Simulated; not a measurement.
# Fe/AgBr/Fe: conductance against the thickness of the layer, part 6 of 9

Aim: the conductance of Fe/AgBr/Fe junctions as the barrier thickens. Both electrodes are Fe bcc(001) sqrt2 x sqrt2; the barrier is AgBr rock salt(001) (non-polar). In the first transport cell, after relaxation, the nearest pair of electrode and barrier is Fe–Br at 2.65 Å, along the normal, at the lower face and Fe–Br at 2.65 Å, along the normal, at the upper one. All share a net of side 4.13 Å, which strains the lower electrode by +3.2 % and the barrier by +0.0 %, against typed lattice constants near PBE's. The first steps treat the bulk electrodes alone.

PBE DFT, plane waves, PAW files (the session's first sound run).

So far, conductance of the junction (G₀): step 5 (conductance, atomic planes in the barrier 2, gap between …) 0.115.

## 7. Conductance, 58 atoms

Level of this step: PBE DFT, plane waves, PAW files; ballistic transmission by layer matching between semi-infinite leads.

System of this step: Fe/AgBr/Fe. The cell holds 58 atoms: 52 Fe, 3 Br and 3 Ag. Its edges and angles: a = 4.130 Å, b = 4.130 Å, c = 58.128 Å, α = 90.0°, β = 90.0°, γ = 90.0°. Regions: left electrode, 26 atoms (26 Fe); barrier, 6 atoms (3 Br and 3 Ag); right electrode, 26 atoms (26 Fe). Vacuum lies along c.

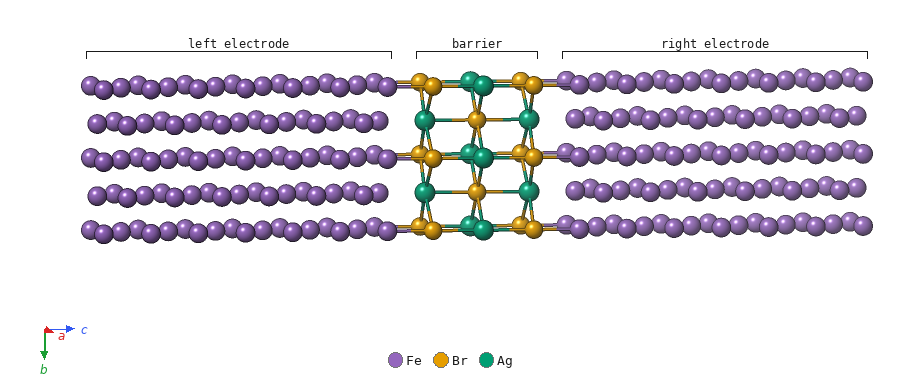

The cell of this step (iron purple, bromine orange, silver teal). 1×2×1 cells are drawn. Some periodic images of atoms are drawn too.

Barrier layers are added or taken out in the middle, and the relaxed faces stay.

The input, input.yaml:

```yaml
crystal:
  lattice:
    - [4.13, 0.0, 0.0]
    - [0.0, 4.13, 0.0]
    - [0.0, 0.0, 58.127749437]
  atoms:
    - { symbol: Fe, position: [0.0, 0.0, 0.1204244112], spin: 2.4 }
    - { symbol: Fe, position: [0.5, 0.5, 0.1204244112], spin: 2.4 }
    - { symbol: Fe, position: [0.5, 0.0, 0.1440449929], spin: 2.4 }
    - { symbol: Fe, position: [0.0, 0.5, 0.1440449929], spin: 2.4 }
    - { symbol: Fe, position: [0.0, 0.0, 0.1676655745], spin: 2.4 }
    - { symbol: Fe, position: [0.5, 0.5, 0.1676655745], spin: 2.4 }
    - { symbol: Fe, position: [0.5, 0.0, 0.1912861562], spin: 2.4 }
    - { symbol: Fe, position: [0.0, 0.5, 0.1912861562], spin: 2.4 }
    - { symbol: Fe, position: [0.0, 0.0, 0.2149067378], spin: 2.4 }
    - { symbol: Fe, position: [0.5, 0.5, 0.2149067378], spin: 2.4 }
    - { symbol: Fe, position: [0.5, 0.0, 0.2385273195], spin: 2.4 }
    - { symbol: Fe, position: [0.0, 0.5, 0.2385273195], spin: 2.4 }
    - { symbol: Fe, position: [0.0, 0.0, 0.2621479011], spin: 2.4 }
    - { symbol: Fe, position: [0.5, 0.5, 0.2621479011], spin: 2.4 }
    - { symbol: Fe, position: [0.5, 0.0, 0.2857684828], spin: 2.4 }
    - { symbol: Fe, position: [0.0, 0.5, 0.2857684828], spin: 2.4 }
    - { symbol: Fe, position: [0.0, 0.0, 0.3093890644], spin: 2.4 }
    - { symbol: Fe, position: [0.5, 0.5, 0.3093890644], spin: 2.4 }
    - { symbol: Fe, position: [0.5, 0.0, 0.3330096461], spin: 2.4 }
    - { symbol: Fe, position: [0.0, 0.5, 0.3330096461], spin: 2.4 }
    - { symbol: Fe, position: [0.0, 0.0, 0.3566302278], spin: 2.4 }
    - { symbol: Fe, position: [0.5, 0.5, 0.3566302278], spin: 2.4 }
    - { symbol: Fe, position: [0.5, 0.0, 0.3802508094], spin: 2.4 }
    - { symbol: Fe, position: [0.0, 0.5, 0.3802508094], spin: 2.4 }
    - { symbol: Fe, position: [0.0, 0.0, 0.4040043503], spin: 2.4 }
    - { symbol: Fe, position: [0.5, 0.5, 0.4017201271], spin: 2.4 }
    - { symbol: Br, position: [0.0, 0.0, 0.4496308724] }
    - { symbol: Ag, position: [0.5, 0.5, 0.4479798076] }
    - { symbol: Br, position: [0.5, 0.5, 0.5000000329] }
    - { symbol: Ag, position: [0.0, 0.0, 0.5000000381] }
    - { symbol: Br, position: [0.0, 0.0, 0.5503692177] }
    - { symbol: Ag, position: [0.5, 0.5, 0.5520202481] }
    - { symbol: Fe, position: [0.0, 0.0, 0.5959956662], spin: 2.4 }
    - { symbol: Fe, position: [0.5, 0.5, 0.5982798623], spin: 2.4 }
    - { symbol: Fe, position: [0.5, 0.0, 0.6197491906], spin: 2.4 }
    - { symbol: Fe, position: [0.0, 0.5, 0.6197491906], spin: 2.4 }
    - { symbol: Fe, position: [0.0, 0.0, 0.6433697722], spin: 2.4 }
    - { symbol: Fe, position: [0.5, 0.5, 0.6433697722], spin: 2.4 }
    - { symbol: Fe, position: [0.5, 0.0, 0.6669903539], spin: 2.4 }
    - { symbol: Fe, position: [0.0, 0.5, 0.6669903539], spin: 2.4 }
    - { symbol: Fe, position: [0.0, 0.0, 0.6906109356], spin: 2.4 }
    - { symbol: Fe, position: [0.5, 0.5, 0.6906109356], spin: 2.4 }
    - { symbol: Fe, position: [0.5, 0.0, 0.7142315172], spin: 2.4 }
    - { symbol: Fe, position: [0.0, 0.5, 0.7142315172], spin: 2.4 }
    - { symbol: Fe, position: [0.0, 0.0, 0.7378520989], spin: 2.4 }
    - { symbol: Fe, position: [0.5, 0.5, 0.7378520989], spin: 2.4 }
    - { symbol: Fe, position: [0.5, 0.0, 0.7614726805], spin: 2.4 }
    - { symbol: Fe, position: [0.0, 0.5, 0.7614726805], spin: 2.4 }
    - { symbol: Fe, position: [0.0, 0.0, 0.7850932622], spin: 2.4 }
    - { symbol: Fe, position: [0.5, 0.5, 0.7850932622], spin: 2.4 }
    - { symbol: Fe, position: [0.5, 0.0, 0.8087138438], spin: 2.4 }
    - { symbol: Fe, position: [0.0, 0.5, 0.8087138438], spin: 2.4 }
    - { symbol: Fe, position: [0.0, 0.0, 0.8323344255], spin: 2.4 }
    - { symbol: Fe, position: [0.5, 0.5, 0.8323344255], spin: 2.4 }
    - { symbol: Fe, position: [0.5, 0.0, 0.8559550071], spin: 2.4 }
    - { symbol: Fe, position: [0.0, 0.5, 0.8559550071], spin: 2.4 }
    - { symbol: Fe, position: [0.0, 0.0, 0.8795755888], spin: 2.4 }
    - { symbol: Fe, position: [0.5, 0.5, 0.8795755888], spin: 2.4 }
magnetization:
  spin_polarized: true
kpoints:
  mp_grid: { grid: [8, 8, 1] }
scf:
  occupations: { method: fermi_dirac, width: 0.1 }
  max_iter: 150
hamiltonian:
  xc: pbe
output:
  transmission:
    kmesh: [18, 18]
    e_range: [-0.26, 0.27]
    de: 0.0375
    leads: [[10, 12], [44, 46]]
```

The run is started by

```
dft run input.yaml --threads 8 --pin off --max-ram 40960MiB --backend cuda --events-out ev --progress --plain --runs-dir out
```

Numbers of over 12 decimals in the logs are rounded to 6 here.

Output:

```text
[...]
Crystal: 58 atoms, lattice volume = 991.479 Å³
Basis set: ecut = 420 eV, 19259 PW (Γ)
Bands: 621, of which v1, the nominal top of the filled ones, is band 455 counted from 1 (454 counted from 0)
Symmetry: 16 space group operations
[...]
SCF 1 converged in 19 iterations: F = -264098.495323 eV  dr2 = 5.76e-8
[...]
SCF converged after 19 iterations
[...]
--- Transmission ---
  basis      : 145 plane waves across, 46 finite elements along
  points     : 55, standing for a mesh of 18 x 18
  on the GPU : 55 up, 53 down of these points; the CPU solved the others: they were too small for the GPU, or it had no memory for them, could not solve them or had refused or failed an earlier call
[...]
filled         : 18.4 meV over the level at which it is neutral
    channels       : 4.203704e0 up, 1.956790e0 down
[...]
filled         : 15.8 meV over the level at which it is neutral
    channels       : 4.253086e0 up, 1.932099e0 down
[...]
junction   : crystal 0 to crystal 1, 14.55 to 42.20 Å
    transmission   : 7.677770e-2 up, 7.385139e-2 down
[...]
resistance     : 2.9743e-2 Ω µm² beyond half of each lead's own
```

Wall time 3.2 min (1 × NVIDIA GB200 with 8 threads of Arm Neoverse V2, shared host); peak memory 2.6 GiB; 21 min of CPU time.

This step gave:

```
free energy                                   : -264098.4953 eV
Fermi energy                                  : 11.53 eV
total moment                                  : 124.7 μB
transmission at the Fermi level, spin up      : 0.07678
transmission at the Fermi level, spin down    : 0.07385
potential step in the lower lead              : 72.7 meV
potential step in the upper lead              : 9.5 meV
error estimates by source, in the log's order : 2.2, 20.1, 16, 44.7, 6.1 %
resistance-area product beyond the leads      : 0.02974 Ω um²
```

Each spin. The transmission, zone mean by energy, zero at the Fermi level:

| energy (eV) | transmission, up | transmission, down |
| --- | --- | --- |
| -0.260 | 0.0393 | 0.0768 |
| -0.223 | 0.0397 | 0.0789 |
| -0.185 | 0.0414 | 0.0710 |
| -0.147 | 0.0529 | 0.0736 |
| -0.110 | 0.0535 | 0.0666 |
| -0.072 | 0.0658 | 0.0469 |
| -0.035 | 0.0625 | 0.0579 |
| 0.003 | 0.0768 | 0.0738 |
| 0.040 | 0.0853 | 0.0725 |
| 0.077 | 0.0934 | 0.108 |
| 0.115 | 0.103 | 0.114 |
| 0.152 | 0.111 | 0.109 |
| 0.190 | 0.112 | 0.0987 |
| 0.228 | 0.117 | 0.108 |
| 0.265 | 0.124 | 0.155 |

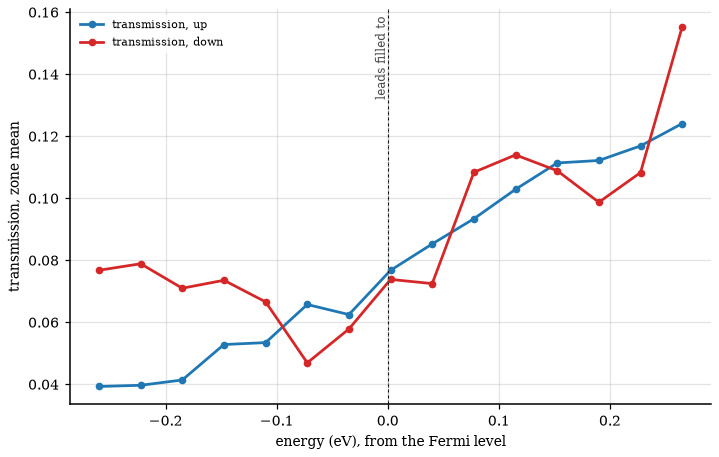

Transmission, zone mean against energy.

Each spin. Table of open channels, zone mean by energy, zero at the Fermi level:

| energy (eV) | lower lead, up | upper lead, up | lower lead, down | upper lead, down |
| --- | --- | --- | --- | --- |
| -0.260 | 4.62 | 4.62 | 3.05 | 2.99 |
| -0.223 | 4.67 | 4.65 | 2.86 | 2.86 |
| -0.185 | 4.54 | 4.68 | 2.65 | 2.60 |
| -0.147 | 4.64 | 4.51 | 2.49 | 2.46 |
| -0.110 | 4.44 | 4.46 | 2.20 | 2.23 |
| -0.072 | 4.32 | 4.33 | 2.09 | 2.07 |
| -0.035 | 4.29 | 4.34 | 2.08 | 2.06 |
| 0.003 | 4.20 | 4.25 | 1.96 | 1.93 |
| 0.040 | 3.84 | 3.89 | 1.85 | 1.82 |
| 0.077 | 3.59 | 3.64 | 1.83 | 1.81 |
| 0.115 | 3.27 | 3.36 | 1.71 | 1.71 |
| 0.152 | 2.88 | 2.94 | 1.77 | 1.82 |
| 0.190 | 2.68 | 2.69 | 1.85 | 1.83 |
| 0.228 | 2.37 | 2.39 | 1.90 | 1.94 |
| 0.265 | 2.34 | 2.34 | 1.98 | 2.02 |

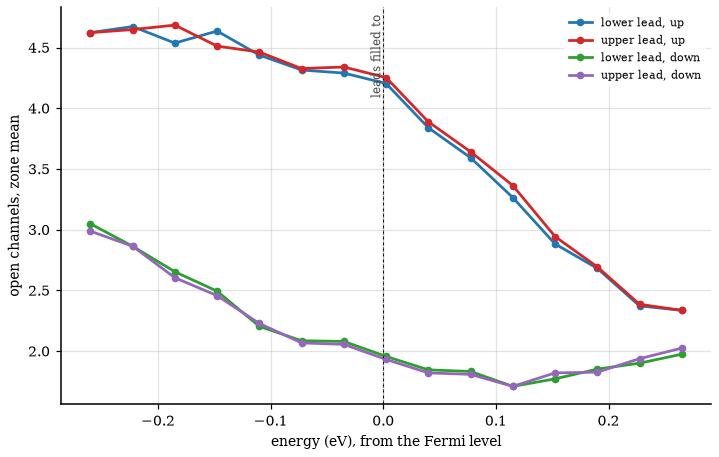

Open channels, zone mean against energy.

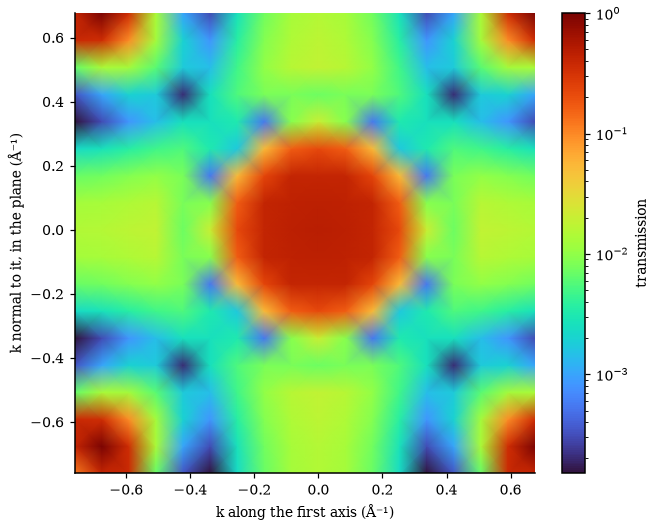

Transmission over k1 and k2. At 0.0025 eV from the Fermi level, spin up.

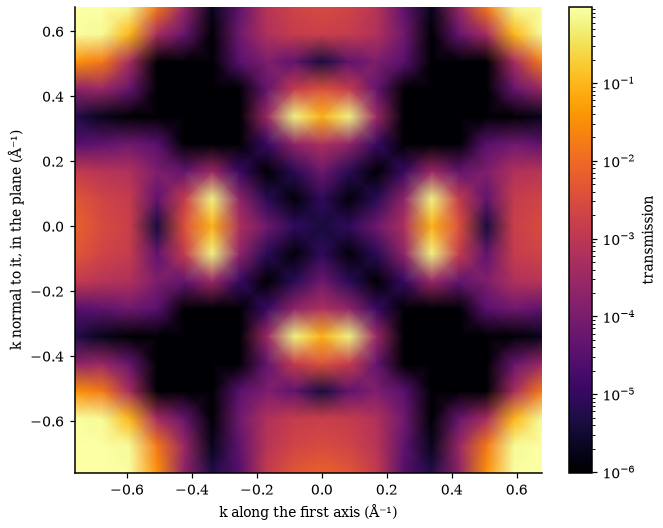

Transmission over k1 and k2. At 0.0025 eV from the Fermi level, spin dn; zeros and values more than six decades under the largest are shown at that floor.

G = 3.3e13 S/m² (1/G = 0.0305 Ω µm²), 0.63 times the step before of this kind, a change inside the error estimates. The largest error estimate is 45 %, from the leads' potential steps. In the worse lead the potential repeats within 73 meV, which the program flags as too much for a lead, so G carries that doubt.

[end of part 6 of 9]

[Logs are printed without paths, hosts, clocks, repeated set-up lines and the standing remarks that a program may print on its own settings, such as how far it seeks lower states.]

[Hosts, paths, dates, database ids (printed as entryN), source tags and the programs' standing remarks are cut or masked in the printed files.]
